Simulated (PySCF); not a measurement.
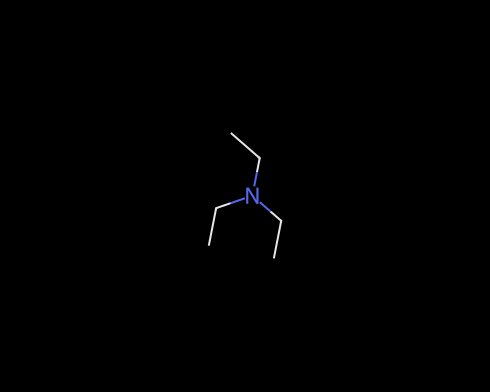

Source: calculation with PySCF.

A structural formula.

Give its SMILES.

CCN(CC)CC

Give the formula, hydrogens included.

C6H15N.

An optimisation with PBE0-D3(BJ)/def2-SVP gave a structure of which point group?

C3. Other conformers may differ.

Time and hardware: the PBE0-D3(BJ)/def2-SVP geometry optimisation behind this (22 atoms in its input) took 1.8 min of wall time on one thread (processor not recorded).
